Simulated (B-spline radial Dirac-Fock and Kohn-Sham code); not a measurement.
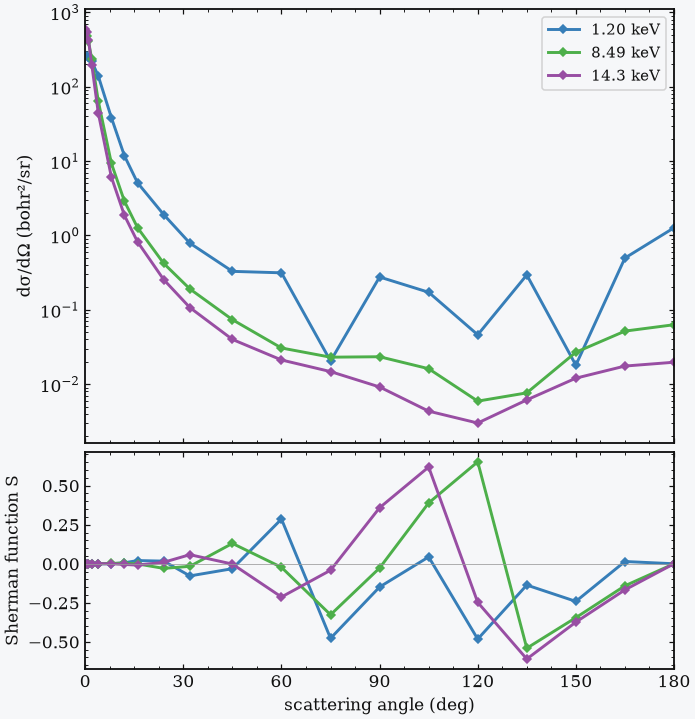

**Figure.** Differential cross section for elastic electron scattering and the Sherman function against angle at 1.20 keV, 8.49 keV and 14.3 keV, computed at the marked angles. System: neutral Ts. The calculation used Dirac partial waves in the static Dirac–Fock field with Furness–McCarthy exchange, no polarisation or absorption (a B-spline radial atomic code).

At 1.20 keV the cross section is 260 bohr²/sr at 0°, 0.28 at 90° and 1.3 at 180°, with minima near 75°, 120° and 150°; among the marked angles the Sherman function is largest in size at 120° (−0.48), though it can peak far more sharply between them at a deep minimum; the integral is 12.6 bohr². At 8.49 keV the cross section is 513 bohr²/sr at 0°, 0.023 at 90° and 0.063 at 180°, with minima near 75° and 120°; among the marked angles the Sherman function is largest in size at 120° (0.65), though it can peak far more sharply between them at a deep minimum; the integral is 5.06 bohr². At 14.3 keV the cross section is 602 bohr²/sr at 0°, 0.0092 at 90° and 0.020 at 180°, with a minimum near 120°; among the marked angles the Sherman function is largest in size at 105° (0.62), though it can peak far more sharply between them at a deep minimum; the integral is 3.85 bohr².
